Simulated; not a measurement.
# Transmission over the surface Brillouin zone: Al(110) / 1 x (1 Ag(110), 1 Al(110)) / Al(110)

Electrons pass Al(110) / 1 x (1 Ag(110), 1 Al(110)) / Al(110) along the stacking direction (PBE). Each point is one wave vector in the plane, which is kept on the way through; one spin is counted, at 0.01 eV from the Fermi level. The mesh has 26 × 18 points. All parts share one lattice in the plane, so those that would have another are stretched or squeezed there. The atoms stand where they were built, without relaxation.

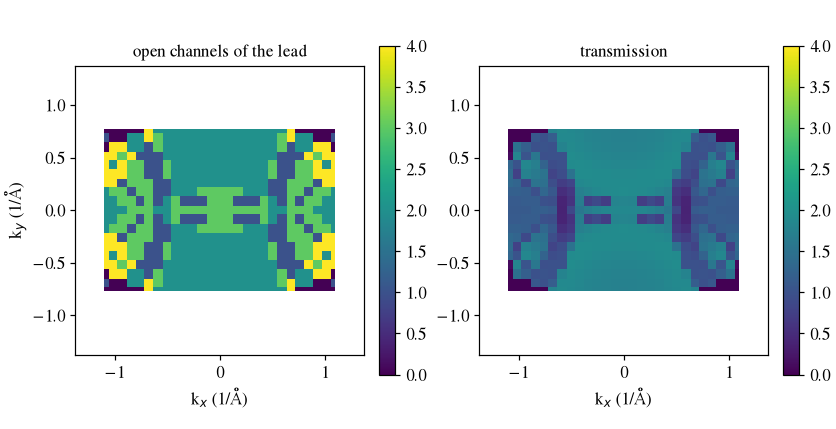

Averaged over the zone the lead offers 2.19 channels a cell and 1.4 pass, 64 %. Over 4 % of the zone the lead has no channel at this energy, so nothing can pass there.

Values given without a source come from calculations.

Run time: 7.4 min on 4 threads of Arm Neoverse V2, shared host (SCF and transmission, PBE, Al12Ag, 13 atoms, k-mesh 13×9×2, cutoff 420 eV).
